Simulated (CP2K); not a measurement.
**A workflow on [SiCl3]+ (SMILES Cl[Si+](Cl)Cl)**

Aim: a structure relaxation (B3LYP/ccGRB-D), then vibrational wavenumbers of [SiCl3]+. 

The results are computed with CP2K 2026.2.

## (1) Starting point

[SiCl3]+ has 4 atoms, charge +1, and is taken as a singlet. SMILES: `Cl[Si+](Cl)Cl`. All atoms were displaced at random from a relaxed shape. The run starts from this shape.

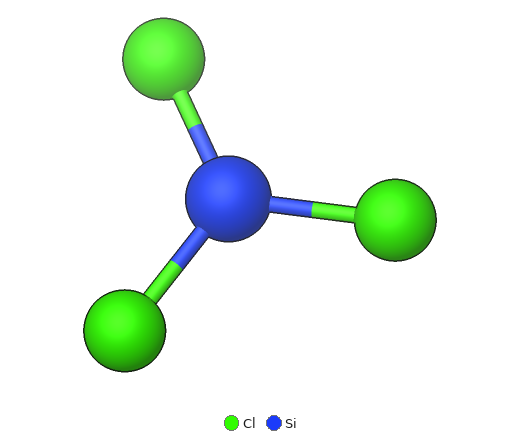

Viewed from a chosen angle; chlorine green, silicon blue.

## (2) A structure relaxation at B3LYP/ccGRB-D (core potential, admm exchange BECKE88X, admm type ADMMQ, ngrids 4) (run 1)

Contents of gas.inp:

```
&GLOBAL
  PROJECT_NAME gas
  RUN_TYPE GEO_OPT
  PRINT_LEVEL LOW
&END GLOBAL

&FORCE_EVAL
  METHOD QS
  &DFT
    BASIS_SET_FILE_NAME BASIS_ccGRB_UZH
    BASIS_SET_FILE_NAME BASIS_ADMM_UZH
    POTENTIAL_FILE_NAME POTENTIAL_UZH
    CHARGE 1
    &QS
      METHOD GAPW
      EPS_DEFAULT 1.0E-10
    &END QS
    &MGRID
      CUTOFF 220
      REL_CUTOFF 40
      NGRIDS 4
    &END MGRID
    &POISSON
      PERIODIC NONE
      POISSON_SOLVER MULTIPOLE
    &END POISSON
    &SCF
      SCF_GUESS ATOMIC
      EPS_SCF 1.0E-07
      MAX_SCF 30
      &OT
        MINIMIZER DIIS
        PRECONDITIONER FULL_SINGLE_INVERSE
      &END OT
      &OUTER_SCF
        EPS_SCF 1.0E-07
        MAX_SCF 5
      &END OUTER_SCF
    &END SCF
    &XC
      &XC_FUNCTIONAL
        &HYB_GGA_XC_B3LYP
        &END HYB_GGA_XC_B3LYP
      &END XC_FUNCTIONAL
      &HF
        FRACTION 0.2
        &SCREENING
          EPS_SCHWARZ 1.0E-09
        &END SCREENING
        &MEMORY
          MAX_MEMORY 1750
        &END MEMORY
      &END HF
    &END XC
    &AUXILIARY_DENSITY_MATRIX_METHOD
      ADMM_TYPE ADMMQ
      EXCH_CORRECTION_FUNC BECKE88X
    &END AUXILIARY_DENSITY_MATRIX_METHOD
    &PRINT
      &MOMENTS
        PERIODIC F
        REFERENCE COM
        MAX_MOMENT 1
      &END MOMENTS
      &MULLIKEN OFF
      &END MULLIKEN
      &HIRSHFELD OFF
      &END HIRSHFELD
    &END PRINT
  &END DFT
  &SUBSYS
    &CELL
      ABC 9.8 8.4 8.8
      PERIODIC NONE
    &END CELL
    &COORD
      Cl    -1.519754    -0.595665     0.985317
      Si     0.021809    -0.014205     0.043258
      Cl     1.836976    -0.703539     0.427781
      Cl    -0.178503     1.320799    -1.445240
    &END COORD
    &TOPOLOGY
      &CENTER_COORDINATES
      &END CENTER_COORDINATES
    &END TOPOLOGY
    &KIND Cl
      BASIS_SET ORB ccGRB-D-q7
      BASIS_SET AUX_FIT admm-dzp-q7
      POTENTIAL GTH-PBE0-q7
    &END KIND
    &KIND Si
      BASIS_SET ORB ccGRB-D-q4
      BASIS_SET AUX_FIT admm-dzp-q4
      POTENTIAL GTH-PBE0-q4
    &END KIND
  &END SUBSYS
&END FORCE_EVAL

&MOTION
  &GEO_OPT
    OPTIMIZER BFGS
    MAX_ITER 60
    MAX_FORCE 2.0E-04
    RMS_FORCE 1.3E-04
  &END GEO_OPT
  &PRINT
    &TRAJECTORY
      &EACH
        GEO_OPT 1
      &END EACH
    &END TRAJECTORY
    &FORCES ON
      &EACH
        GEO_OPT 1
      &END EACH
    &END FORCES
    &RESTART OFF
    &END RESTART
    &RESTART_HISTORY OFF
    &END RESTART_HISTORY
  &END PRINT
&END MOTION
```

Run with:

```
$ OMP_NUM_THREADS=2 cp2k.psmp -i gas.inp -o gas.out
```

Output, shortened:

```text
CP2K| version string:                                       CP2K version 2026.2
[...]
 GLOBAL| Method name                                                        CP2K
[...]
 GLOBAL| Run type                                                        GEO_OPT
[...]
                             - Atoms:                                          4
[...]
                             - Spherical basis functions:                     52
[...]
 Number of electrons:                                                         24
[...]
     1 OT DIIS     0.80E-01    0.8     0.13325374       -47.5415402734 -4.75E+01
[...]
  *** SCF run converged in     2 steps ***
[...]
 ENERGY| Total FORCE_EVAL ( QS ) energy [hartree]            -48.653108040327993
[...]
 OPT| Step number                                                              0
[...]
 OPT| Total energy [hartree]                                      -48.6531080403
[...]
 OPT| Step number                                                             13
[...]
 OPT| Total energy [hartree]                                      -48.6585894334
[...]
 OPT| Step number                                                             14
[...]
 OPT| Total energy [hartree]                                      -48.6585898811
[...]
 ***                    GEOMETRY OPTIMIZATION COMPLETED                      ***
[...]
     9 OT DIIS     0.80E-01    0.4     0.00000008       -48.6585898811 -1.75E-12
  *** SCF run converged in     9 steps ***
[...]
  Overlap energy of the core charge distribution:               0.00000001164150
  Self energy of the core charge distribution:               -110.52967412492917
  Core Hamiltonian energy:                                     24.96613220442113
  Hartree energy:                                              46.53809673344702
  Exchange-correlation energy:                                 -7.84974146627894
  Hartree-Fock Exchange energy:                                -1.76399686777793
[...]
  Dipole moment [Debye]
    X=  0.5946288E-02 Y=  0.1471083E-01 Z= -0.1339848E-01  Total=      0.0207674
 ENERGY| Total FORCE_EVAL ( QS ) energy [hartree]            -48.658589881138184
[...]
```

It took 1.7 min on 2 threads of Arm Neoverse V1, shared host; peak memory 0.6 GiB.

The path in brief:

```
step  energy from the first frame kept (eV)
   0                                 0.0000
   1                                -0.1445
   2                                -0.1477
   3                                -0.1480
   4                                -0.1480
   5                                -0.1482
   6                                -0.1484
   7                                -0.1486
   8                                -0.1488
   9                                -0.1489
  10                                -0.1489
  11                                -0.1491
  12                                -0.1491
  13                                -0.1492
  14                                -0.1492
```

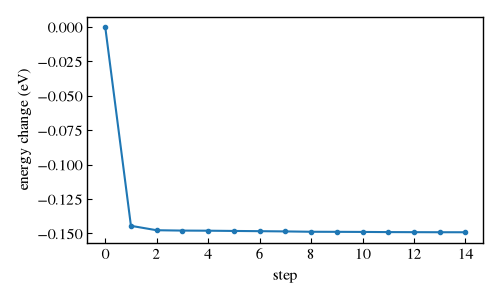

Energy along the run.

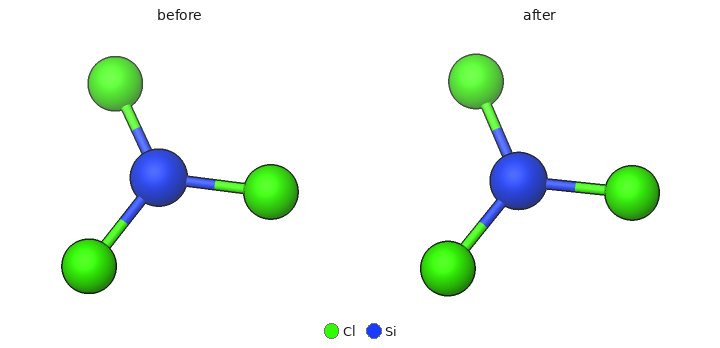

Before and after, at one scale.

After the run. Bond lengths: Cl1–Si2 1.998 Å, Si2–Cl3 1.998 Å, Si2–Cl4 1.998 Å. Angles: Cl1–Si2–Cl3 120.0°, Cl1–Si2–Cl4 120.0°, Cl3–Si2–Cl4 119.9°.

## (3) The harmonic vibrations at B3LYP/ccGRB-D (core potential, admm exchange BECKE88X, admm type ADMMQ, ngrids 4) (run 2)

Contents of calc.inp:

```
&GLOBAL
   PROJECT_NAME calc
   RUN_TYPE VIBRATIONAL_ANALYSIS
   PRINT_LEVEL LOW
&END

&VIBRATIONAL_ANALYSIS
   DX 0.01
   INTENSITIES T
   NPROC_REP 1
   # extra output
   &PRINT
      &PROGRAM_RUN_INFO ON
      &END
   &END
&END

&FORCE_EVAL
   METHOD Quickstep
   &DFT
      BASIS_SET_FILE_NAME BASIS_ccGRB_UZH
      BASIS_SET_FILE_NAME BASIS_ADMM_UZH
      POTENTIAL_FILE_NAME POTENTIAL_UZH
      CHARGE 1
      MULTIPLICITY 1
      &QS
         METHOD GAPW
         EPS_DEFAULT 1.0E-10
      &END
      &MGRID
         CUTOFF 220
         REL_CUTOFF 40
         NGRIDS 4
      &END
      # isolated system
      &POISSON
         PERIODIC NONE
         POISSON_SOLVER MULTIPOLE
      &END
      # self-consistent field
      &SCF
         SCF_GUESS ATOMIC
         EPS_SCF 1.0E-08
         MAX_SCF 30
         &OT ON
            MINIMIZER DIIS
            PRECONDITIONER FULL_SINGLE_INVERSE
         &END
         &OUTER_SCF
            EPS_SCF 1.0E-08
            MAX_SCF 5
         &END
      &END
      &XC
         &XC_FUNCTIONAL
            &HYB_GGA_XC_B3LYP
            &END
         &END
         # exact exchange
         &HF
            FRACTION 0.2
            &SCREENING
               EPS_SCHWARZ 1.0E-09
               SCREEN_ON_INITIAL_P F
            &END
            &INTERACTION_POTENTIAL
               POTENTIAL_TYPE COULOMB
            &END
            &MEMORY
               MAX_MEMORY 1750
            &END
         &END
      &END
      &AUXILIARY_DENSITY_MATRIX_METHOD
         ADMM_TYPE ADMMQ
         EXCH_CORRECTION_FUNC BECKE88X
      &END
      # extra output
      &PRINT
         &MOMENTS
            PERIODIC F
            REFERENCE COM
            MAX_MOMENT 1
         &END
         &MULLIKEN OFF
         &END
         &HIRSHFELD OFF
         &END
      &END
   &END
   # structure
   &SUBSYS
      &CELL
         ABC [angstrom] 9.8 8.5 8.9
         PERIODIC NONE
      &END
      &COORD
         Cl     3.199962     3.262742     5.697155
         Si     4.785081     3.882100     4.649406
         Cl     6.599533     3.150294     5.054979
         Cl     4.556905     5.231342     3.193892
      &END
      &TOPOLOGY
         &CENTER_COORDINATES
         &END
      &END
      &KIND Cl
         BASIS_SET ORB ccGRB-D-q7
         BASIS_SET AUX_FIT admm-dzp-q7
         POTENTIAL GTH-PBE0-q7
      &END
      &KIND Si
         BASIS_SET ORB ccGRB-D-q4
         BASIS_SET AUX_FIT admm-dzp-q4
         POTENTIAL GTH-PBE0-q4
      &END
   &END
&END
```

Run with:

```
$ OMP_NUM_THREADS=2 cp2k.psmp calc.inp > calc.out
```

Output, shortened:

```text
CP2K| version string:                                       CP2K version 2026.2
[...]
 GLOBAL| Method name                                                        CP2K
[...]
 GLOBAL| Run type                                           VIBRATIONAL_ANALYSIS
[...]
                             - Atoms:                                          4
[...]
                             - Spherical basis functions:                     52
[...]
  Dipole moment [Debye]
    X=   -0.00041555 Y=    0.00403244 Z=   -0.00644285     Total=     0.00761207
 VIB|
[...]
 VIB|Frequency (cm^-1)  1.7080714475E+02    1.7290512042E+02    2.2761047045E+02
 VIB|IR int (KM/Mole)   6.7869075383E+00    6.7638964976E+00    1.7390482035E+01
[...]
 VIB|Frequency (cm^-1)  4.3141692549E+02    7.1468402396E+02    7.1528878390E+02
 VIB|IR int (KM/Mole)   2.3337882258E-03    1.9134663204E+02    1.8980544046E+02
[...]
```

Wall time 3.2 min (2 threads of Arm Neoverse V1, shared host); peak memory 0.65 GiB.

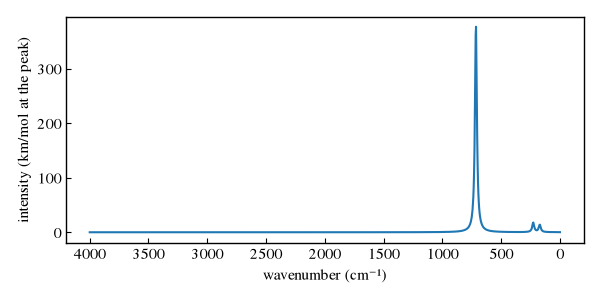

Harmonic infrared spectrum, unscaled, lines broadened by 10 cm⁻¹.

## (4) Summary of results

```
                                         quantity         value
    run 1, B3LYP/ccGRB-D: total energy at the end  -48.65859 Eh
               run 2, B3LYP/ccGRB-D: total energy  -48.65848 Eh
 run 2, B3LYP/ccGRB-D: lowest harmonic wavenumber      171 cm⁻¹
run 2, B3LYP/ccGRB-D: highest harmonic wavenumber      715 cm⁻¹
          run 2, B3LYP/ccGRB-D: zero-point energy   14.6 kJ/mol
```

The optimisation (run 1, B3LYP/ccGRB-D) took 14 steps and changed the energy by -0.149 eV. All 6 modes (run 2, B3LYP/ccGRB-D) are real, so the shape is a minimum at this level.
